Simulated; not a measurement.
**Si4H9O2F: molecular dynamics (part 1 of 5)**

System: Si4H9O2F.
Method: RKS LDA/STO-3G.

It belongs to a series of runs on one base structure; here: dynamics from the start. Figures and captions count atoms from 1; the log counts them from 0 in places.

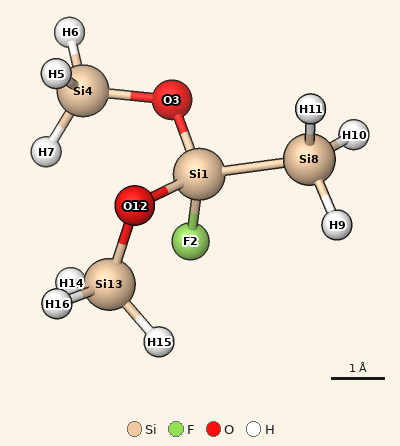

The starting structure (ball-and-stick view, seen at a tilt; atoms are numbered from 1 in the order of the input).

Input file
```yaml
crystal:
  periodic: [false, false, false]
  atoms:
    - { symbol: Si, position_ang: [-0.157469, 0.000199, -0.282737] }
    - { symbol: F, position_ang: [-0.507365, -0.433908, 1.303046] }
    - { symbol: O, position_ang: [1.50678, 0.126141, -0.493996] }
    - { symbol: Si, position_ang: [2.27007, -1.393538, -0.71419] }
    - { symbol: H, position_ang: [2.014608, -1.959564, -2.030526] }
    - { symbol: H, position_ang: [3.688516, -1.105442, -0.606989] }
    - { symbol: H, position_ang: [1.913884, -2.374917, 0.302475] }
    - { symbol: Si, position_ang: [-1.121648, 1.936063, -0.91343] }
    - { symbol: H, position_ang: [-2.536906, 1.910497, -0.602279] }
    - { symbol: H, position_ang: [-0.514329, 3.056719, -0.222939] }
    - { symbol: H, position_ang: [-0.963672, 2.126315, -2.341294] }
    - { symbol: O, position_ang: [-0.674077, -1.505659, -0.861189] }
    - { symbol: Si, position_ang: [-1.259451, -2.369788, 0.53488] }
    - { symbol: H, position_ang: [-0.292045, -2.844398, 1.517029] }
    - { symbol: H, position_ang: [-2.466477, -1.875985, 1.183768] }
    - { symbol: H, position_ang: [-1.68702, -3.581735, -0.149326] }
basis:
  gaussian: { orbitals: STO-3G }
hamiltonian:
  xc: lda
md:
  timestep: 0.5
  n_steps: 166
  ensemble: nvt_nose_hoover
  temperature: 700.0
  initial_velocities: maxwell_boltzmann
  seed: 244898
  masses: [{ species: H, mass: 3.016 }]
```

Hardware: 1 thread of Arm Neoverse V1, 24 GiB of memory available, shared host.

Launch command:
```bash
dft run input.yaml --threads 1 --pin off --max-ram 2048MiB --backend cpu --events-out ev --progress --plain --runs-dir out
```

The program's output
```
Engine: dft, aarch64-unknown-linux-gnu
Functional definition: SPW92
  exchange = slater_x
  correlation = pw_c
821 factors; integrals over basis functions are off by at most 9.1e-6 eV
mean field evaluation 1: about -37823.7206 eV, gradient 4.5e1 eV
mean field evaluation 2: about -37805.4659 eV, gradient 9.5e1 eV
mean field evaluation 4: about -37830.0780 eV, gradient 7.0e0 eV
mean field evaluation 8: about -37830.1688 eV, gradient 1.8e-1 eV
mean field -37830.16889693 eV, -1390.2330647527 hartree, gradient 5.9e-5 eV, S^2 0.000000; 0 other end points of the search recorded, 0 dependent functions left out
the calculation of the forces begins
reference -37830.16892381 eV, -1390.2330657406 hartree; 45, 45 occupied and 15, 15 virtual orbitals, 821 factors
md step     0: t =     0.00 fs  T =   700.0 K  F+E_penalty+E_count = -37830.16889693 eV  E_kin = 1.266748 eV  conserved = -37828.90214894 eV  (24 SCF iters)
these checks for a lower state are left out or cut short: starts, cluster_reference, orbital_swaps, neighbouring_geometries, increment
821 factors; integrals over basis functions are off by at most 9.0e-6 eV
mean field evaluation 16: about -37830.2291 eV, gradient 6.7e-1 eV
mean field -37830.15368074 eV, -1390.2325055679 hartree, gradient 1.1e-5 eV, S^2 0.000000; 0 other end points of the search recorded, 0 dependent functions left out
the calculation of the forces begins
reference -37830.15370761 eV, -1390.2325065555 hartree; 45, 45 occupied and 15, 15 virtual orbitals, 821 factors
md step     1: t =     0.50 fs  T =   691.5 K  F+E_penalty+E_count = -37830.15368074 eV  E_kin = 1.251446 eV  conserved = -37828.90223443 eV  (29 SCF iters)
[... from here on the SCF iterations and repeated set-up lines of each step are left out, up to the last step ...]
md step     2: t =     1.00 fs  T =   666.0 K  F+E_penalty+E_count = -37830.10728790 eV  E_kin = 1.205137 eV  conserved = -37828.90215237 eV  (29 SCF iters)
md step     3: t =     1.50 fs  T =   624.3 K  F+E_penalty+E_count = -37830.03171957 eV  E_kin = 1.129848 eV  conserved = -37828.90187701 eV  (29 SCF iters)
md step     4: t =     2.00 fs  T =   569.5 K  F+E_penalty+E_count = -37829.93203009 eV  E_kin = 1.030644 eV  conserved = -37828.90140043 eV  (29 SCF iters)
md step     5: t =     2.50 fs  T =   506.0 K  F+E_penalty+E_count = -37829.81636668 eV  E_kin = 0.915650 eV  conserved = -37828.90074909 eV  (29 SCF iters)
md step     6: t =     3.00 fs  T =   439.6 K  F+E_penalty+E_count = -37829.69547427 eV  E_kin = 0.795538 eV  conserved = -37828.89999560 eV  (29 SCF iters)
md step     7: t =     3.50 fs  T =   377.1 K  F+E_penalty+E_count = -37829.58153863 eV  E_kin = 0.682384 eV  conserved = -37828.89925119 eV  (29 SCF iters)
md step     8: t =     4.00 fs  T =   324.9 K  F+E_penalty+E_count = -37829.48644863 eV  E_kin = 0.587945 eV  conserved = -37828.89864667 eV  (22 SCF iters)
md step     9: t =     4.50 fs  T =   288.3 K  F+E_penalty+E_count = -37829.41978919 eV  E_kin = 0.521691 eV  conserved = -37828.89829686 eV  (21 SCF iters)
md step    10: t =     5.00 fs  T =   270.3 K  F+E_penalty+E_count = -37829.38709071 eV  E_kin = 0.489089 eV  conserved = -37828.89826571 eV  (22 SCF iters)
md step    11: t =     5.50 fs  T =   271.1 K  F+E_penalty+E_count = -37829.38886463 eV  E_kin = 0.490664 eV  conserved = -37828.89854382 eV  (22 SCF iters)
md step    12: t =     6.00 fs  T =   288.5 K  F+E_penalty+E_count = -37829.42073701 eV  E_kin = 0.522122 eV  conserved = -37828.89905412 eV  (22 SCF iters)
md step    13: t =     6.50 fs  T =   318.0 K  F+E_penalty+E_count = -37829.47460412 eV  E_kin = 0.575485 eV  conserved = -37828.89967971 eV  (22 SCF iters)
md step    14: t =     7.00 fs  T =   354.1 K  F+E_penalty+E_count = -37829.54040113 eV  E_kin = 0.640811 eV  conserved = -37828.90030180 eV  (22 SCF iters)
md step    15: t =     7.50 fs  T =   391.2 K  F+E_penalty+E_count = -37829.60793482 eV  E_kin = 0.708002 eV  conserved = -37828.90082829 eV  (29 SCF iters)
md step    16: t =     8.00 fs  T =   424.5 K  F+E_penalty+E_count = -37829.66833589 eV  E_kin = 0.768241 eV  conserved = -37828.90120752 eV  (29 SCF iters)
md step    17: t =     8.50 fs  T =   450.3 K  F+E_penalty+E_count = -37829.71491528 eV  E_kin = 0.814850 eV  conserved = -37828.90142712 eV  (29 SCF iters)
md step    18: t =     9.00 fs  T =   466.2 K  F+E_penalty+E_count = -37829.74343731 eV  E_kin = 0.843572 eV  conserved = -37828.90150202 eV  (26 SCF iters)
md step    19: t =     9.50 fs  T =   471.1 K  F+E_penalty+E_count = -37829.75196739 eV  E_kin = 0.852443 eV  conserved = -37828.90145824 eV  (29 SCF iters)
md step    20: t =    10.00 fs  T =   465.0 K  F+E_penalty+E_count = -37829.74050007 eV  E_kin = 0.841416 eV  conserved = -37828.90132711 eV  (29 SCF iters)
md step    21: t =    10.50 fs  T =   448.7 K  F+E_penalty+E_count = -37829.71051228 eV  E_kin = 0.811937 eV  conserved = -37828.90113518 eV  (29 SCF iters)
md step    22: t =    11.00 fs  T =   423.6 K  F+E_penalty+E_count = -37829.66455783 eV  E_kin = 0.766530 eV  conserved = -37828.90090445 eV  (29 SCF iters)
md step    23: t =    11.50 fs  T =   391.5 K  F+E_penalty+E_count = -37829.60593725 eV  E_kin = 0.708475 eV  conserved = -37828.90064900 eV  (29 SCF iters)
md step    24: t =    12.00 fs  T =   354.5 K  F+E_penalty+E_count = -37829.53845724 eV  E_kin = 0.641565 eV  conserved = -37828.90037847 eV  (29 SCF iters)
md step    25: t =    12.50 fs  T =   314.9 K  F+E_penalty+E_count = -37829.46625142 eV  E_kin = 0.569920 eV  conserved = -37828.90010083 eV  (29 SCF iters)
md step    26: t =    13.00 fs  T =   275.1 K  F+E_penalty+E_count = -37829.39363257 eV  E_kin = 0.497843 eV  conserved = -37828.89982395 eV  (23 SCF iters)
md step    27: t =    13.50 fs  T =   237.4 K  F+E_penalty+E_count = -37829.32494981 eV  E_kin = 0.429671 eV  conserved = -37828.89955775 eV  (23 SCF iters)
md step    28: t =    14.00 fs  T =   204.2 K  F+E_penalty+E_count = -37829.26442407 eV  E_kin = 0.369614 eV  conserved = -37828.89931259 eV  (22 SCF iters)
md step    29: t =    14.50 fs  T =   177.7 K  F+E_penalty+E_count = -37829.21595806 eV  E_kin = 0.321565 eV  conserved = -37828.89910160 eV  (22 SCF iters)
md step    30: t =    15.00 fs  T =   159.6 K  F+E_penalty+E_count = -37829.18291668 eV  E_kin = 0.288879 eV  conserved = -37828.89893897 eV  (22 SCF iters)
md step    31: t =    15.50 fs  T =   151.5 K  F+E_penalty+E_count = -37829.16789820 eV  E_kin = 0.274151 eV  conserved = -37828.89883749 eV  (22 SCF iters)
md step    32: t =    16.00 fs  T =   154.2 K  F+E_penalty+E_count = -37829.17252557 eV  E_kin = 0.279006 eV  conserved = -37828.89880736 eV  (22 SCF iters)
md step    33: t =    16.50 fs  T =   168.0 K  F+E_penalty+E_count = -37829.19728625 eV  E_kin = 0.303939 eV  conserved = -37828.89885383 eV  (21 SCF iters)
md step    34: t =    17.00 fs  T =   192.4 K  F+E_penalty+E_count = -37829.24144952 eV  E_kin = 0.348238 eV  conserved = -37828.89897636 eV  (22 SCF iters)
md step    35: t =    17.50 fs  T =   226.6 K  F+E_penalty+E_count = -37829.30307607 eV  E_kin = 0.409986 eV  conserved = -37828.89916891 eV  (22 SCF iters)
md step    36: t =    18.00 fs  T =   268.7 K  F+E_penalty+E_count = -37829.37911785 eV  E_kin = 0.486163 eV  conserved = -37828.89941989 eV  (22 SCF iters)
md step    37: t =    18.50 fs  T =   316.5 K  F+E_penalty+E_count = -37829.46559697 eV  E_kin = 0.572819 eV  conserved = -37828.89971613 eV  (22 SCF iters)
md step    38: t =    19.00 fs  T =   367.6 K  F+E_penalty+E_count = -37829.55782885 eV  E_kin = 0.665296 eV  conserved = -37828.90004186 eV  (29 SCF iters)
md step    39: t =    19.50 fs  T =   419.1 K  F+E_penalty+E_count = -37829.65067337 eV  E_kin = 0.758472 eV  conserved = -37828.90038366 eV  (25 SCF iters)
md step    40: t =    20.00 fs  T =   468.1 K  F+E_penalty+E_count = -37829.73877641 eV  E_kin = 0.847008 eV  conserved = -37828.90072681 eV  (28 SCF iters)
md step    41: t =    20.50 fs  T =   511.5 K  F+E_penalty+E_count = -37829.81680893 eV  E_kin = 0.925581 eV  conserved = -37828.90105829 eV  (28 SCF iters)
md step    42: t =    21.00 fs  T =   546.6 K  F+E_penalty+E_count = -37829.87969557 eV  E_kin = 0.989119 eV  conserved = -37828.90136338 eV  (28 SCF iters)
md step    43: t =    21.50 fs  T =   570.9 K  F+E_penalty+E_count = -37829.92286212 eV  E_kin = 1.033045 eV  conserved = -37828.90162625 eV  (28 SCF iters)
md step    44: t =    22.00 fs  T =   582.2 K  F+E_penalty+E_count = -37829.94251794 eV  E_kin = 1.053568 eV  conserved = -37828.90182355 eV  (28 SCF iters)
md step    45: t =    22.50 fs  T =   579.1 K  F+E_penalty+E_count = -37829.93601658 eV  E_kin = 1.048046 eV  conserved = -37828.90192764 eV  (28 SCF iters)
md step    46: t =    23.00 fs  T =   561.1 K  F+E_penalty+E_count = -37829.90228822 eV  E_kin = 1.015412 eV  conserved = -37828.90190588 eV  (27 SCF iters)
md step    47: t =    23.50 fs  T =   528.6 K  F+E_penalty+E_count = -37829.84232205 eV  E_kin = 0.956661 eV  conserved = -37828.90172740 eV  (27 SCF iters)
md step    48: t =    24.00 fs  T =   483.7 K  F+E_penalty+E_count = -37829.75960472 eV  E_kin = 0.875275 eV  conserved = -37828.90137112 eV  (29 SCF iters)
md step    49: t =    24.50 fs  T =   429.6 K  F+E_penalty+E_count = -37829.66037287 eV  E_kin = 0.777465 eV  conserved = -37828.90084256 eV  (28 SCF iters)
md step    50: t =    25.00 fs  T =   371.4 K  F+E_penalty+E_count = -37829.55347232 eV  E_kin = 0.672021 eV  conserved = -37828.90018418 eV  (29 SCF iters)
md step    51: t =    25.50 fs  T =   314.8 K  F+E_penalty+E_count = -37829.44965296 eV  E_kin = 0.569607 eV  conserved = -37828.89947793 eV  (29 SCF iters)
md step    52: t =    26.00 fs  T =   266.0 K  F+E_penalty+E_count = -37829.36024937 eV  E_kin = 0.481448 eV  conserved = -37828.89884029 eV  (22 SCF iters)
md step    53: t =    26.50 fs  T =   230.7 K  F+E_penalty+E_count = -37829.29539041 eV  E_kin = 0.417570 eV  conserved = -37828.89839253 eV  (22 SCF iters)
md step    54: t =    27.00 fs  T =   212.7 K  F+E_penalty+E_count = -37829.26214821 eV  E_kin = 0.384984 eV  conserved = -37828.89822740 eV  (22 SCF iters)
md step    55: t =    27.50 fs  T =   213.5 K  F+E_penalty+E_count = -37829.26314490 eV  E_kin = 0.386317 eV  conserved = -37828.89837616 eV  (22 SCF iters)
md step    56: t =    28.00 fs  T =   231.7 K  F+E_penalty+E_count = -37829.29607317 eV  E_kin = 0.419343 eV  conserved = -37828.89879905 eV  (22 SCF iters)
md step    57: t =    28.50 fs  T =   263.9 K  F+E_penalty+E_count = -37829.35428141 eV  E_kin = 0.477546 eV  conserved = -37828.89940052 eV  (22 SCF iters)
md step    58: t =    29.00 fs  T =   304.8 K  F+E_penalty+E_count = -37829.42821090 eV  E_kin = 0.551515 eV  conserved = -37828.90006157 eV  (22 SCF iters)
md step    59: t =    29.50 fs  T =   348.5 K  F+E_penalty+E_count = -37829.50721310 eV  E_kin = 0.630730 eV  conserved = -37828.90067184 eV  (26 SCF iters)
md step    60: t =    30.00 fs  T =   389.7 K  F+E_penalty+E_count = -37829.58124921 eV  E_kin = 0.705230 eV  conserved = -37828.90115511 eV  (29 SCF iters)
md step    61: t =    30.50 fs  T =   423.8 K  F+E_penalty+E_count = -37829.64211592 eV  E_kin = 0.766838 eV  conserved = -37828.90147525 eV  (29 SCF iters)
md step    62: t =    31.00 fs  T =   447.5 K  F+E_penalty+E_count = -37829.68408242 eV  E_kin = 0.809806 eV  conserved = -37828.90162739 eV  (29 SCF iters)
md step    63: t =    31.50 fs  T =   459.2 K  F+E_penalty+E_count = -37829.70402234 eV  E_kin = 0.830959 eV  conserved = -37828.90163033 eV  (29 SCF iters)
md step    64: t =    32.00 fs  T =   458.4 K  F+E_penalty+E_count = -37829.70119379 eV  E_kin = 0.829497 eV  conserved = -37828.90151143 eV  (29 SCF iters)
md step    65: t =    32.50 fs  T =   445.7 K  F+E_penalty+E_count = -37829.67685184 eV  E_kin = 0.806610 eV  conserved = -37828.90130081 eV  (29 SCF iters)
md step    66: t =    33.00 fs  T =   422.8 K  F+E_penalty+E_count = -37829.63380706 eV  E_kin = 0.765052 eV  conserved = -37828.90102475 eV  (29 SCF iters)
md step    67: t =    33.50 fs  T =   391.6 K  F+E_penalty+E_count = -37829.57600857 eV  E_kin = 0.708722 eV  conserved = -37828.90070807 eV  (29 SCF iters)
md step    68: t =    34.00 fs  T =   354.9 K  F+E_penalty+E_count = -37829.50816129 eV  E_kin = 0.642284 eV  conserved = -37828.90037090 eV  (29 SCF iters)
md step    69: t =    34.50 fs  T =   315.4 K  F+E_penalty+E_count = -37829.43538547 eV  E_kin = 0.570824 eV  conserved = -37828.90003261 eV  (29 SCF iters)
md step    70: t =    35.00 fs  T =   276.0 K  F+E_penalty+E_count = -37829.36289212 eV  E_kin = 0.499532 eV  conserved = -37828.89971079 eV  (29 SCF iters)
md step    71: t =    35.50 fs  T =   239.5 K  F+E_penalty+E_count = -37829.29567488 eV  E_kin = 0.433381 eV  conserved = -37828.89942498 eV  (22 SCF iters)
md step    72: t =    36.00 fs  T =   208.2 K  F+E_penalty+E_count = -37829.23820749 eV  E_kin = 0.376840 eV  conserved = -37828.89919108 eV  (22 SCF iters)
md step    73: t =    36.50 fs  T =   184.3 K  F+E_penalty+E_count = -37829.19417583 eV  E_kin = 0.333598 eV  conserved = -37828.89902157 eV  (22 SCF iters)
md step    74: t =    37.00 fs  T =   169.3 K  F+E_penalty+E_count = -37829.16626022 eV  E_kin = 0.306350 eV  conserved = -37828.89892523 eV  (22 SCF iters)
md step    75: t =    37.50 fs  T =   163.9 K  F+E_penalty+E_count = -37829.15599058 eV  E_kin = 0.296652 eV  conserved = -37828.89890473 eV  (22 SCF iters)
md step    76: t =    38.00 fs  T =   168.5 K  F+E_penalty+E_count = -37829.16369656 eV  E_kin = 0.304866 eV  conserved = -37828.89895699 eV  (22 SCF iters)
md step    77: t =    38.50 fs  T =   182.5 K  F+E_penalty+E_count = -37829.18855339 eV  E_kin = 0.330213 eV  conserved = -37828.89907214 eV  (22 SCF iters)
md step    78: t =    39.00 fs  T =   205.0 K  F+E_penalty+E_count = -37829.22871976 eV  E_kin = 0.370896 eV  conserved = -37828.89923833 eV  (22 SCF iters)
md step    79: t =    39.50 fs  T =   234.5 K  F+E_penalty+E_count = -37829.28153275 eV  E_kin = 0.424295 eV  conserved = -37828.89944076 eV  (22 SCF iters)
md step    80: t =    40.00 fs  T =   269.2 K  F+E_penalty+E_count = -37829.34373829 eV  E_kin = 0.487195 eV  conserved = -37828.89966512 eV  (26 SCF iters)
md step    81: t =    40.50 fs  T =   307.2 K  F+E_penalty+E_count = -37829.41171945 eV  E_kin = 0.556012 eV  conserved = -37828.89989974 eV  (22 SCF iters)
md step    82: t =    41.00 fs  T =   346.5 K  F+E_penalty+E_count = -37829.48169512 eV  E_kin = 0.626983 eV  conserved = -37828.90013498 eV  (29 SCF iters)
md step    83: t =    41.50 fs  T =   384.8 K  F+E_penalty+E_count = -37829.54988041 eV  E_kin = 0.696333 eV  conserved = -37828.90036590 eV  (29 SCF iters)
md step    84: t =    42.00 fs  T =   420.2 K  F+E_penalty+E_count = -37829.61259599 eV  E_kin = 0.760381 eV  conserved = -37828.90058729 eV  (29 SCF iters)
md step    85: t =    42.50 fs  T =   450.7 K  F+E_penalty+E_count = -37829.66635425 eV  E_kin = 0.815628 eV  conserved = -37828.90079652 eV  (29 SCF iters)
md step    86: t =    43.00 fs  T =   474.6 K  F+E_penalty+E_count = -37829.70792965 eV  E_kin = 0.858833 eV  conserved = -37828.90098823 eV  (29 SCF iters)
md step    87: t =    43.50 fs  T =   490.2 K  F+E_penalty+E_count = -37829.73445666 eV  E_kin = 0.887108 eV  conserved = -37828.90115513 eV  (29 SCF iters)
md step    88: t =    44.00 fs  T =   496.3 K  F+E_penalty+E_count = -37829.74357401 eV  E_kin = 0.898072 eV  conserved = -37828.90128178 eV  (29 SCF iters)
md step    89: t =    44.50 fs  T =   491.9 K  F+E_penalty+E_count = -37829.73365847 eV  E_kin = 0.890082 eV  conserved = -37828.90134709 eV  (29 SCF iters)
md step    90: t =    45.00 fs  T =   476.6 K  F+E_penalty+E_count = -37829.70414811 eV  E_kin = 0.862559 eV  conserved = -37828.90132622 eV  (29 SCF iters)
md step    91: t =    45.50 fs  T =   451.1 K  F+E_penalty+E_count = -37829.65592782 eV  E_kin = 0.816374 eV  conserved = -37828.90119035 eV  (29 SCF iters)
md step    92: t =    46.00 fs  T =   416.8 K  F+E_penalty+E_count = -37829.59172333 eV  E_kin = 0.754231 eV  conserved = -37828.90092021 eV  (29 SCF iters)
md step    93: t =    46.50 fs  T =   376.3 K  F+E_penalty+E_count = -37829.51636200 eV  E_kin = 0.680930 eV  conserved = -37828.90051349 eV  (29 SCF iters)
md step    94: t =    47.00 fs  T =   333.4 K  F+E_penalty+E_count = -37829.43675081 eV  E_kin = 0.603330 eV  conserved = -37828.89999710 eV  (29 SCF iters)
md step    95: t =    47.50 fs  T =   292.8 K  F+E_penalty+E_count = -37829.36140585 eV  E_kin = 0.529885 eV  conserved = -37828.89943228 eV  (29 SCF iters)
md step    96: t =    48.00 fs  T =   259.5 K  F+E_penalty+E_count = -37829.29946291 eV  E_kin = 0.469657 eV  conserved = -37828.89891100 eV  (23 SCF iters)
md step    97: t =    48.50 fs  T =   238.1 K  F+E_penalty+E_count = -37829.25925417 eV  E_kin = 0.430914 eV  conserved = -37828.89853522 eV  (23 SCF iters)
md step    98: t =    49.00 fs  T =   231.9 K  F+E_penalty+E_count = -37829.24674508 eV  E_kin = 0.419594 eV  conserved = -37828.89838948 eV  (23 SCF iters)
md step    99: t =    49.50 fs  T =   242.1 K  F+E_penalty+E_count = -37829.26425115 eV  E_kin = 0.438044 eV  conserved = -37828.89851364 eV  (27 SCF iters)
md step   100: t =    50.00 fs  T =   267.7 K  F+E_penalty+E_count = -37829.30983655 eV  E_kin = 0.484419 eV  conserved = -37828.89888820 eV  (23 SCF iters)
md step   101: t =    50.50 fs  T =   305.6 K  F+E_penalty+E_count = -37829.37760039 eV  E_kin = 0.552955 eV  conserved = -37828.89944172 eV  (23 SCF iters)
md step   102: t =    51.00 fs  T =   350.9 K  F+E_penalty+E_count = -37829.45875670 eV  E_kin = 0.635015 eV  conserved = -37828.90007356 eV  (23 SCF iters)
md step   103: t =    51.50 fs  T =   398.2 K  F+E_penalty+E_count = -37829.54317173 eV  E_kin = 0.720594 eV  conserved = -37828.90067967 eV  (29 SCF iters)
md step   104: t =    52.00 fs  T =   442.0 K  F+E_penalty+E_count = -37829.62094983 eV  E_kin = 0.799873 eV  conserved = -37828.90118135 eV  (29 SCF iters)
```

The LDA/STO-3G dynamics run behind this (16 atoms in its input) took 11 min (wall time) on one thread of Arm Neoverse V1. The machine was shared with other jobs. The program was a development build.
